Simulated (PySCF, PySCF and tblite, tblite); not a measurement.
# 4-(methylthio)benzyl alcohol (C₈H₁₀OS): a path driven as rotation about a bond, and NMR exchange, part 2 of 3

PySCF and tblite. Atoms count from 0. Earlier steps stand in the parts before.

### Step 7. Shieldings, saddle of leg 1: PBE0/pcSseg-1 in dimethylsulfoxide

Job settings and geometry (Å):

```
{"job": {"kind": "nmr", "xc": "PBE0", "basis": "pcSseg-1", "solvent": "dimethylsulfoxide", "pop": false}, "charge": 0, "multiplicity": 1}
C      3.539847    -0.936078    -0.203995
S      3.040745     0.806478    -0.025156
C      1.269071     0.549486    -0.031853
C      0.601289     0.326599     1.160102
C     -0.764685     0.111365     1.148234
C     -1.471134     0.126208    -0.047549
C     -2.961667    -0.112649    -0.056083
O     -3.601149     0.215436     1.152340
C     -0.789892     0.357919    -1.236482
C      0.576210     0.568337    -1.231585
H      3.148378    -1.330384    -1.137280
H      4.624457    -0.948536    -0.215478
H      3.165226    -1.508012     0.639932
H      1.150694     0.322411     2.089361
H     -1.293689    -0.073474     2.071825
H     -3.416188     0.432214    -0.897471
H     -3.157036    -1.180669    -0.204388
H     -3.435009     1.144394     1.348641
H     -1.333155     0.374749    -2.170446
H      1.107686     0.754206    -2.152669
```

Output:

```text
coarse grid: 17600 points
cycle   1  E = -783.4833659288  dE =  1.591e+00  |g| = 6.232e-01  |ddm| = 4.406e+00
cycle   2  E = -783.4481261669  dE =  3.524e-02  |g| = 7.921e-01  |ddm| = 1.438e+00
cycle   3  E = -783.5599565688  dE = -1.118e-01  |g| = 7.719e-02  |ddm| = 8.660e-01
cycle   4  E = -783.5610561416  dE = -1.100e-03  |g| = 2.714e-02  |ddm| = 1.030e-01
cycle   5  E = -783.5612231059  dE = -1.670e-04  |g| = 8.317e-03  |ddm| = 3.779e-02
cycle   6  E = -783.5612382741  dE = -1.517e-05  |g| = 3.460e-03  |ddm| = 1.300e-02
cycle   7  E = -783.5612412700  dE = -2.996e-06  |g| = 9.291e-04  |ddm| = 4.516e-03
final grid: 166344 points
cycle   8  E = -783.6334359729  dE = -4.361e-05  |g| = 1.116e-02  |ddm| = 5.503e-02
cycle   9  E = -783.6334218263  dE =  1.415e-05  |g| = 1.396e-02  |ddm| = 2.530e-02
cycle  10  E = -783.6334648283  dE = -4.300e-05  |g| = 1.226e-03  |ddm| = 1.397e-02
cycle  11  E = -783.6334651330  dE = -3.046e-07  |g| = 2.317e-04  |ddm| = 1.320e-03
cycle  12  E = -783.6334651429  dE = -9.943e-09  |g| = 1.200e-04  |ddm| = 3.612e-04
cycle  13  E = -783.6334651465  dE = -3.580e-09  |g| = 3.250e-05  |ddm| = 1.725e-04
cycle  14  E = -783.6334651467  dE = -2.415e-10  |g| = 9.129e-06  |ddm| = 3.971e-05
converged SCF energy = -783.6334651467

GIAO shielding tensors (ppm)
atom      isotropic    diamagn.    paramagn.     s11        s22        s33       span
  0 C      157.243     249.295     -92.053    136.095    150.182    185.452     49.357
  1 S      502.614    1056.842    -554.229    338.698    415.175    753.969    415.272
  2 C       43.478     262.941    -219.463    -50.002     24.770    155.666    205.668
  3 C       44.751     251.790    -207.039    -59.169     36.617    156.804    215.973
  4 C       55.384     252.677    -197.293    -51.333     35.260    182.224    233.557
  5 C       35.428     264.205    -228.777    -59.283     -3.378    168.945    228.228
  6 C      117.489     239.027    -121.538     89.327    110.840    152.300     62.973
  7 O      306.895     389.583     -82.688    264.524    305.058    351.101     86.577
  8 C       54.395     252.432    -198.036    -47.405     40.105    170.485    217.890
  9 C       45.388     251.868    -206.479    -57.334     37.061    156.438    213.772
 10 H       29.207      29.873      -0.665     24.038     28.284     35.300     11.261
 11 H       29.410      27.343       2.067     24.845     25.221     38.164     13.319
 12 H       29.204      29.938      -0.734     24.015     28.334     35.262     11.247
 13 H       23.494      32.636      -9.142     19.154     22.531     28.799      9.645
 14 H       23.544      33.428      -9.885     19.132     22.405     29.093      9.961
 15 H       26.478      27.972      -1.494     20.236     27.625     31.572     11.336
 16 H       26.521      27.015      -0.494     22.091     27.072     30.401      8.310
 17 H       30.291      31.273      -0.982     22.637     27.330     40.907     18.271
 18 H       24.034      33.011      -8.978     20.060     23.999     28.042      7.982
 19 H       23.612      32.511      -8.899     19.332     22.764     28.741      9.409
```

Wall time 47 s (1 thread of Arm Neoverse V1, shared host); peak memory 1.2 GiB.

This run: HOMO -6.69 eV, LUMO -0.62 eV; dipole 1.68 D.

### Step 8. Shieldings, end: PBE0/pcSseg-1 in dimethylsulfoxide

Job settings and geometry (Å):

```
{"job": {"kind": "nmr", "xc": "PBE0", "basis": "pcSseg-1", "solvent": "dimethylsulfoxide", "pop": false}, "charge": 0, "multiplicity": 1}
C      3.720797    -0.468857    -0.723612
S      2.958910     0.015195     0.851601
C      1.224144     0.001313     0.514298
C      0.383921     0.265624     1.593032
C     -0.983834     0.277772     1.421249
C     -1.543585     0.032515     0.171922
C     -3.041336     0.041855    -0.009969
O     -3.719269     0.884064     0.891138
C     -0.699689    -0.227071    -0.898036
C      0.674188    -0.246504    -0.735312
H      3.517838     0.280043    -1.483731
H      4.787814    -0.514327    -0.528603
H      3.358934    -1.447544    -1.024885
H      0.818247     0.456517     2.562511
H     -1.633798     0.474792     2.261083
H     -3.284881     0.310999    -1.049411
H     -3.440813    -0.960886     0.179207
H     -3.357967     1.774156     0.812483
H     -1.118024    -0.418762    -1.876122
H      1.299232    -0.450518    -1.589816
```

Output:

```text
coarse grid: 17600 points
cycle   1  E = -783.4831637030  dE =  1.615e+00  |g| = 6.301e-01  |ddm| = 4.442e+00
cycle   2  E = -783.4462728708  dE =  3.689e-02  |g| = 8.006e-01  |ddm| = 1.426e+00
cycle   3  E = -783.5618632843  dE = -1.156e-01  |g| = 7.477e-02  |ddm| = 8.648e-01
cycle   4  E = -783.5628956129  dE = -1.032e-03  |g| = 2.629e-02  |ddm| = 9.823e-02
cycle   5  E = -783.5630580244  dE = -1.624e-04  |g| = 6.934e-03  |ddm| = 3.715e-02
cycle   6  E = -783.5630693095  dE = -1.129e-05  |g| = 2.077e-03  |ddm| = 1.043e-02
cycle   7  E = -783.5630702066  dE = -8.970e-07  |g| = 5.389e-04  |ddm| = 2.503e-03
final grid: 166344 points
cycle   8  E = -783.6355567083  dE = -5.107e-05  |g| = 1.136e-02  |ddm| = 6.941e-02
cycle   9  E = -783.6355421670  dE =  1.454e-05  |g| = 1.420e-02  |ddm| = 2.513e-02
cycle  10  E = -783.6355870922  dE = -4.493e-05  |g| = 1.140e-03  |ddm| = 1.400e-02
cycle  11  E = -783.6355873321  dE = -2.399e-07  |g| = 2.386e-04  |ddm| = 1.198e-03
cycle  12  E = -783.6355873424  dE = -1.030e-08  |g| = 7.926e-05  |ddm| = 3.092e-04
cycle  13  E = -783.6355873438  dE = -1.364e-09  |g| = 2.221e-05  |ddm| = 1.043e-04
cycle  14  E = -783.6355873439  dE = -1.137e-10  |g| = 6.972e-06  |ddm| = 2.660e-05
converged SCF energy = -783.6355873439

GIAO shielding tensors (ppm)
atom      isotropic    diamagn.    paramagn.     s11        s22        s33       span
  0 C      168.993     251.918     -82.925    159.086    163.707    184.187     25.100
  1 S      503.204    1056.657    -553.453    364.513    402.743    742.355    377.842
  2 C       41.325     263.319    -221.994    -45.996     17.297    152.673    198.669
  3 C       55.974     251.233    -195.258    -47.127     47.705    167.345    214.472
  4 C       56.371     251.412    -195.041    -51.093     37.278    182.930    234.023
  5 C       41.863     264.394    -222.531    -49.081      6.916    167.756    216.836
  6 C      117.480     239.947    -122.466     89.381    111.077    151.984     62.603
  7 O      304.885     389.678     -84.793    259.261    305.403    349.992     90.731
  8 C       54.314     252.478    -198.164    -49.830     41.963    170.809    220.639
  9 C       60.743     253.437    -192.693    -43.313     45.027    180.516    223.829
 10 H       28.965      30.697      -1.732     24.187     26.426     36.282     12.095
 11 H       29.197      26.700       2.498     23.698     26.364     37.531     13.834
 12 H       29.094      30.685      -1.591     24.436     26.610     36.237     11.800
 13 H       24.001      32.120      -8.119     19.276     23.339     29.389     10.113
 14 H       23.664      32.728      -9.064     19.321     22.797     28.875      9.553
 15 H       26.582      28.503      -1.920     20.509     27.673     31.565     11.056
 16 H       26.588      26.910      -0.322     22.274     27.035     30.455      8.181
 17 H       30.392      31.979      -1.587     22.723     27.712     40.742     18.019
 18 H       24.074      33.541      -9.467     20.059     23.896     28.268      8.209
 19 H       24.386      35.446     -11.060     19.144     23.407     30.606     11.461
```

Run time: 48 s. Hardware: 1 thread of Arm Neoverse V1, shared host; peak memory 1.2 GiB.

This run: HOMO -6.11 eV, LUMO -0.37 eV; dipole 3.41 D.

### Step 9. Barriers, rates and exchange

Job settings and geometry (Å):

```
{"job": {"smiles": "CSc1ccc(CO)cc1", "charge": 0, "mult": 1, "motion": "rotation", "what": "aryl ether", "atoms": [2, 1], "drives": [{"terms": [["t", [3, 2, 1, 0], 0.5], ["t", [9, 2, 1, 0], 0.5]], "by": 180, "n": 12}], "study": "path", "level": {"kind": "nmr", "xc": "PBE0", "basis": "pcSseg-1", "solvent": "dimethylsulfoxide"}, "fields": [250, 360, 600], "first": 3, "seed": 76, "kind": "path"}, "charge": 0, "multiplicity": 1}
C      3.705358    -0.646912     0.521985
S      2.924892     0.141754    -0.914941
C      1.198508     0.107059    -0.538596
C      0.665872    -0.391641     0.640825
C     -0.703583    -0.371398     0.837421
C     -1.559319     0.145803    -0.123968
C     -3.050486     0.155500     0.105884
O     -3.415892     0.254085     1.462094
C     -1.016678     0.646527    -1.302650
C      0.345776     0.625415    -1.511080
H      3.338917    -1.663389     0.631749
H      4.768969    -0.660048     0.304880
H      3.519919    -0.059951     1.416908
H      1.298724    -0.799417     1.412563
H     -1.117700    -0.766529     1.753834
H     -3.508274     0.967786    -0.478824
H     -3.481725    -0.790849    -0.239215
H     -3.018701     1.051310     1.830235
H     -1.668104     1.053066    -2.062736
H      0.768379     1.012508    -2.425755
```

Output:

```text
stationary points (kcal/mol above the start)
  n  kind          group   xTB      DFT    lowest mode
  0  minimum      C1       0.00     0.00      32.8
  1  saddle       C1       1.82     1.29     -42.4
  2  minimum      C1       0.06     0.02      29.9

GFN2-xTB energies: T/K, barrier G, reaction G (kcal/mol), k forward, k back (1/s)
 150.00     1.75     0.07   8.94e+09   1.11e+10
 200.00     1.83     0.07   4.18e+10   4.98e+10
 250.00     1.93     0.07   1.08e+11   1.25e+11
 298.15     2.03     0.08   2.01e+11   2.28e+11
 350.00     2.16     0.08   3.27e+11   3.66e+11
 400.00     2.29     0.08   4.66e+11   5.17e+11
 500.00     2.58     0.09   7.76e+11   8.47e+11

PBE0/pcSseg-1 + D3(BJ), IEF-PCM dimethylsulfoxide energies: T/K, barrier G, reaction G (kcal/mol), k forward, k back (1/s)
 150.00     1.22     0.02   5.26e+10    5.7e+10
 200.00     1.30     0.03   1.58e+11   1.69e+11
 250.00     1.40     0.03   3.12e+11   3.32e+11
 298.15     1.51     0.03   4.89e+11   5.19e+11
 350.00     1.63     0.04   6.98e+11   7.37e+11
 400.00     1.76     0.04   9.06e+11   9.54e+11
 500.00     2.05     0.05   1.32e+12   1.38e+12
```

Barriers by level (kcal/mol; entropies in cal/(mol K)). Zero-point and thermal terms come from xTB in every row. ΔG‡ leaves symmetry out; the rate counts one path; effective ΔG‡, where given, is the barrier that would give that rate by Eyring's equation alone:

```tsv
level	ΔE‡	with zero-point	ΔH‡	ΔS‡	ΔG‡ (298 K)	ΔE of reaction	k at 298 K (1/s)	effective ΔG‡
GFN2-xTB	1.82	1.59	1.17	-2.9	2.03	0.06	2e+11	2.03
PBE0/pcSseg-1 + D3(BJ), IEF-PCM dimethylsulfoxide	1.29	1.06	0.64	-2.9	1.51	0.02	4.9e+11	1.51
```

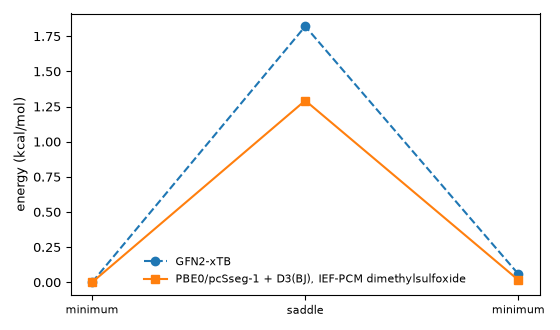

The xTB stationary points, at both levels.

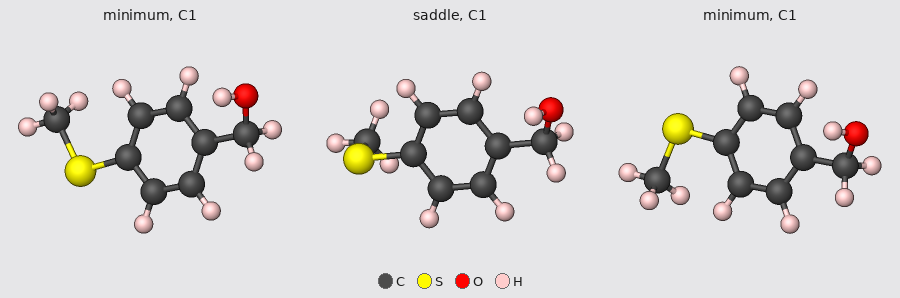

The stationary points in order.

Sites that the driver pairs across this motion, and where their lines would merge (no couplings; faster rotations or exchange between molecules can average them sooner):

```tsv
nucleus	sites: shielding (ppm)	proton frequency (MHz)	spread (Hz)	coalescence (K)	lines at 298 K
$^{13}$C	C3: 60.2; C3 (end): 56.0	600	642	below 40	–
$^{13}$C	C9: 56.6; C9 (end): 60.7	600	621	below 40	–
$^{13}$C	C4: 54.9; C4 (end): 56.4	600	229	below 40	–
$^{13}$C	C8: 55.5; C8 (end): 54.3	600	180	below 40	–
$^{1}$H	H13: 24.26; H13 (end): 24.00	600	157	below 40	–
$^{1}$H	H19: 24.13; H19 (end): 24.39	600	155	below 40	–
$^{1}$H	H14: 23.57; H14 (end): 23.66	600	55	below 40	–
$^{1}$H	H18: 24.16; H18 (end): 24.07	600	53	below 40	–
```

Rows that set an atom against itself at the end compare its shielding in the two forms.

(Continued in part 3 of 3.)
